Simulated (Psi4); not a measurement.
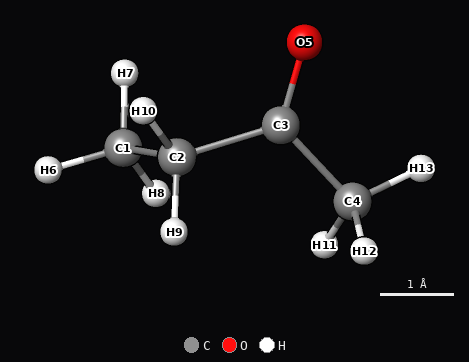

Figure 1. The structure as given in the input (ball-and-stick view, seen at a tilt; atoms are numbered from 1 in the order of the input). Bond lengths as drawn: C–C 1.51 to 1.53 Å, C–H 1.09 Å and C–O 1.21 Å.

# Single-point calculation of C4H8O

System: C4H8O, SMILES CCC(C)=O.
Method: wB97M-V/6-31G*, RKS (Psi4 1.11).

The geometry comes from this level: PBE0-D4/def2-TZVP.

## Input (job.py)
```python
import psi4

psi4.set_memory(1600000000)
psi4.set_num_threads(1)
psi4.core.set_output_file('psi4.out', False)

with open('c4h8o.xyz') as f:
    atoms = ''.join(f.readlines()[2:])
geom = psi4.geometry('0 1\n' + atoms + 'symmetry c1')

psi4.set_options({
    'basis': '6-31G*',
    'puream': True,
    'e_convergence': 1e-09,
    'd_convergence': 1e-08,
    'scf_type': 'pk',
    'dft_radial_points': 99,
    'dft_spherical_points': 590,
})

e_tot = psi4.energy('wb97m-v')
print(f'total energy {e_tot:.8f} hartree = {e_tot * 27.211386:.5f} eV')
```

## File c4h8o.xyz
```
13
C4H8O
C     -1.145600     1.128600    -0.438000
C      0.104000     0.866600     0.400200
C      0.917600    -0.253800    -0.206600
C      0.580900    -1.652300     0.236700
O      1.778900    -0.032900    -1.021800
H     -1.729800     1.946300    -0.012200
H     -0.871200     1.401500    -1.458700
H     -1.791800     0.248500    -0.484700
H     -0.181700     0.612400     1.425300
H      0.731300     1.759600     0.423400
H     -0.499800    -1.816400     0.230900
H      0.914800    -1.787200     1.270500
H      1.077500    -2.382200    -0.399800
```

Hardware: 1 thread of Intel Xeon @ 2.70GHz, 189 GiB of memory available, shared host.

Run as:
```bash
python job.py
```

## The program's output
```
=> Loading Basis Set <=

    Name: 6-31G*
    Role: ORBITAL
    Keyword: BASIS

         ---------------------------------------------------------
                                   SCF
                              RKS Reference
                        1 Threads,   1525 MiB Core
         ---------------------------------------------------------

  ==> Geometry <==

    Molecular point group: c1
    Full point group: C1

    Geometry (in Angstrom), charge = 0, multiplicity = 1:

       Center              X                  Y                   Z               Mass
    ------------   -----------------  -----------------  -----------------  -----------------
         C           -1.583681432134     1.121309568574    -0.223816646259    12.000000000000
         C           -0.334081432134     0.859309568574     0.614383353741    12.000000000000
         C            0.479518567866    -0.261090431426     0.007583353741    12.000000000000
         C            0.142818567866    -1.659590431426     0.450883353741    12.000000000000
         O            1.340818567866    -0.040190431426    -0.807616646259    15.994914619570
         H           -2.167881432134     1.939009568574     0.201983353741     1.007825032230
         H           -1.309281432134     1.394209568574    -1.244516646259     1.007825032230
         H           -2.229881432134     0.241209568574    -0.270516646259     1.007825032230
         H           -0.619781432134     0.605109568574     1.639483353741     1.007825032230
         H            0.293218567866     1.752309568574     0.637583353741     1.007825032230
         H           -0.937881432134    -1.823690431426     0.445083353741     1.007825032230
         H            0.476718567866    -1.794490431426     1.484683353741     1.007825032230
         H            0.639418567866    -2.389490431426    -0.185616646259     1.007825032230

  Running in c1 symmetry.

  Rotational constants: A =      0.25544  B =      0.12823  C =      0.10196 [cm^-1]
  Rotational constants: A =   7658.04328  B =   3844.29808  C =   3056.81234 [MHz]
  Nuclear repulsion =  176.998044709955337

  Charge       = 0
  Multiplicity = 1
  Electrons    = 40
  Nalpha       = 20
  Nbeta        = 20

  ==> Algorithm <==

  SCF Algorithm Type is PK.
  DIIS enabled.
  MOM disabled.
  Fractional occupation disabled.
  Guess Type is SAD.
  Energy threshold   = 1.00e-09
  Density threshold  = 1.00e-08
  Integral threshold = 1.00e-12

  ==> Primary Basis <==

  Basis Set: 6-31G*
    Blend: 6-31G*
    Number of shells: 46
    Number of basis functions: 86
    Number of Cartesian functions: 91
    Spherical Harmonics?: true
    Max angular momentum: 2

  ==> DFT Potential <==

   => LibXC <=

    Version 7.1.2

   => Composite Functional: WB97M-V <=

    wB97M-V Hyb-GGA Exchange-Correlation Functional

    Deriv               =              1
    GGA                 =           TRUE
    Meta                =           TRUE

    Exchange Hybrid     =           TRUE
    MP2 Hybrid          =          FALSE

   => Exchange-Correlation Functionals <=

    1.0000   wB97M-V exchange-correlation functional

   => Exact (HF) Exchange <=

    0.8500            HF,LR [omega = 0.3000]
    0.1500               HF

   => LibXC Density Thresholds  <==

    XC_HYB_MGGA_XC_WB97M_V:  1.00E-13

   => VV10 Non-Local Parameters <=

    VV10 B              =     6.0000E+00
    VV10 C              =     1.0000E-02

   => Molecular Quadrature <=

    Radial Scheme          =       TREUTLER
    Pruning Scheme         =           NONE
    Nuclear Scheme         =       TREUTLER

    Blocking Scheme        =         OCTREE
    BS radius alpha        =              1
    Pruning alpha          =              1
    Radial Points          =             99
    Spherical Points       =            590
    Total Points           =         707257
    Total Blocks           =           4965
    Max Points             =            256
    Max Functions          =             85
    Weights Tolerance      =       1.00E-15

  ==> Integral Setup <==

  Using in-core PK algorithm.
   Calculation information:
      Number of atoms:                  13
      Number of AO shells:              46
      Number of primitives:            107
      Number of atomic orbitals:        91
      Number of basis functions:        86

      Integral cutoff                 1.00e-12
      Number of threads:                 1

  Performing in-core PK
  Using 20998233 doubles for integral storage.
  We computed 554558 shell quartets total.
  Whereas there are 584821 unique shell quartets.

  Computing range-separated integrals for PK
  We computed 554558 wK shell quartets total.
  Whereas there are 584821 wK unique shell quartets.

  ==> DiskJK: Disk-Based J/K Matrices <==

    J tasked:                  Yes
    K tasked:                  Yes
    wK tasked:                 Yes
    Omega:               3.000E-01
    Memory [MiB]:              417
    Schwarz Cutoff:          1E-12

  Cached 16.7% of DFT collocation blocks in 0.604 [GiB].

  Minimum eigenvalue in the overlap matrix is 5.0108193152E-03.
  Reciprocal condition number of the overlap matrix is 9.4792449351E-04.
    Using symmetric orthogonalization.

  ==> Pre-Iterations <==

  SCF Guess: Superposition of Atomic Densities via on-the-fly atomic UHF (no occupation information).

   -------------------------
    Irrep   Nso     Nmo
   -------------------------
     A         86      86
   -------------------------
    Total      86      86
   -------------------------

  ==> Iterations <==

                        Total Energy        Delta E     RMS |[F,P]|

   @RKS iter SAD:  -231.47676610415718   -2.31477e+02   0.00000e+00
   @RKS iter   1:  -232.13372285539924   -6.56957e-01   7.66449e-03 DIIS/ADIIS
   @RKS iter   2:  -232.19767762001368   -6.39548e-02   7.22473e-03 DIIS/ADIIS
   @RKS iter   3:  -232.33971381562253   -1.42036e-01   1.41830e-03 DIIS/ADIIS
   @RKS iter   4:  -232.34583760950454   -6.12379e-03   3.28573e-04 DIIS/ADIIS
   @RKS iter   5:  -232.34626536920362   -4.27760e-04   6.25904e-05 DIIS
   @RKS iter   6:  -232.34628681200806   -2.14428e-05   2.12850e-05 DIIS
   @RKS iter   7:  -232.34628940078363   -2.58878e-06   5.74985e-06 DIIS
   @RKS iter   8:  -232.34628963181984   -2.31036e-07   1.68666e-06 DIIS
   @RKS iter   9:  -232.34628964729259   -1.54728e-08   5.17640e-07 DIIS
   @RKS iter  10:  -232.34628964868551   -1.39292e-09   1.16308e-07 DIIS
   @RKS iter  11:  -232.34628964876481   -7.92966e-11   2.49100e-08 DIIS
   @RKS iter  12:  -232.34628964877410   -9.29390e-12   1.04765e-08 DIIS
   @RKS iter  13:  -232.34628964877604   -1.93268e-12   5.84415e-09 DIIS
  Energy and wave function converged.

  ==> Post-Iterations <==

   Electrons on quadrature grid:
      Ntotal   =   39.9999990501 ; deviation = -9.499e-07

    Orbital Energies [Eh]
    ---------------------

    Doubly Occupied:

       1A    -19.334048     2A    -10.437528     3A    -10.352692
       4A    -10.349324     5A    -10.347526     6A     -1.164736
       7A     -0.912046     8A     -0.852984     9A     -0.759326
      10A     -0.636992    11A     -0.577343    12A     -0.570058
      13A     -0.549432    14A     -0.517041    15A     -0.503832
      16A     -0.483932    17A     -0.466914    18A     -0.447058
      19A     -0.435954    20A     -0.337595

    Virtual:

      21A      0.088031    22A      0.167158    23A      0.212557
      24A      0.223750    25A      0.238872    26A      0.245951
      27A      0.257187    28A      0.266630    29A      0.287433
      30A      0.304825    31A      0.330604    32A      0.398621
      33A      0.425289    34A      0.600685    35A      0.624169
      36A      0.630769    37A      0.649945    38A      0.684114
      39A      0.712620    40A      0.747909    41A      0.762235
      42A      0.816177    43A      0.831523    44A      0.847817
      45A      0.897941    46A      0.931005    47A      0.959389
      48A      0.973716    49A      0.980909    50A      1.002221
      51A      1.022508    52A      1.033470    53A      1.045648
      54A      1.075942    55A      1.126617    56A      1.156166
      57A      1.209054    58A      1.311733    59A      1.356386
      60A      1.490268    61A      1.531519    62A      1.643482
      63A      1.747948    64A      1.783896    65A      1.860233
      66A      1.888823    67A      1.905407    68A      1.961472
      69A      1.991721    70A      2.017776    71A      2.064958
      72A      2.090300    73A      2.173258    74A      2.215237
      75A      2.243715    76A      2.324977    77A      2.359814
      78A      2.388176    79A      2.451908    80A      2.491972
      81A      2.584120    82A      2.709562    83A      2.758828
      84A      2.819072    85A      3.094024    86A      3.100233

    Final Occupation by Irrep:
              A
    DOCC [    20 ]
    NA   [    20 ]
    NB   [    20 ]

  @RKS Final Energy:  -232.34628964877604

   => Energetics <=

    Nuclear Repulsion Energy =            176.9980447099553373
    One-Electron Energy =                -664.1588751488147864
    Two-Electron Energy =                 277.9145098566605157
    DFT Exchange-Correlation Energy =     -23.2564821975074878
    Empirical Dispersion Energy =           0.0000000000000000
    VV10 Nonlocal Energy =                  0.1565131309303359
    Total Energy =                       -232.3462896487760645

Computation Completed

Properties will be evaluated at   0.000000,   0.000000,   0.000000 [a0]

Properties computed using the SCF density matrix

 Multipole Moments:

 ------------------------------------------------------------------------------------
     Multipole            Electronic (a.u.)      Nuclear  (a.u.)        Total (a.u.)
 ------------------------------------------------------------------------------------

 L = 1.  Multiply by 2.5417464519 to convert [e a0] to [Debye]
 Dipole X            :          4.6699078           -5.4827707           -0.8128629
 Dipole Y            :         -0.0755930           -0.0712753           -0.1468683
 Dipole Z            :         -1.8364610            2.5349432            0.6984822
 Magnitude           :                                                    1.0817549

 ------------------------------------------------------------------------------------

	total time  =        388 seconds =       6.47 minutes
```

## Standard output
```
total energy -232.34628965 hartree = -6322.46457 eV
```

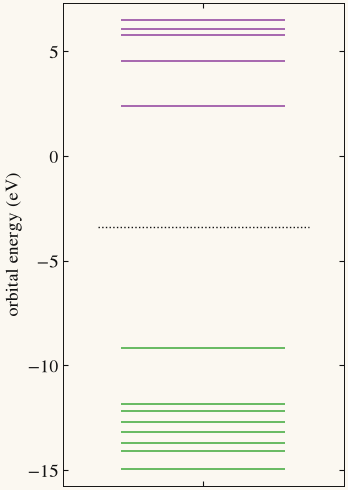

Figure 2. Orbital energies near the frontier; the dotted line parts filled from empty levels, and levels within 0.02 eV of each other stand side by side. Highest filled −9.19 eV, lowest empty 2.40 eV, 11.59 eV apart.

## Summary

| quantity | value |
| --- | --- |
| outcome | converged |
| total energy | −232.346290 hartree |
| basis functions | 86 |
| HOMO | −9.19 eV |
| LUMO | 2.40 eV |
| dipole moment | 2.75 D |
| wall time | 6.5 min |
| peak memory | 1.1 GiB |
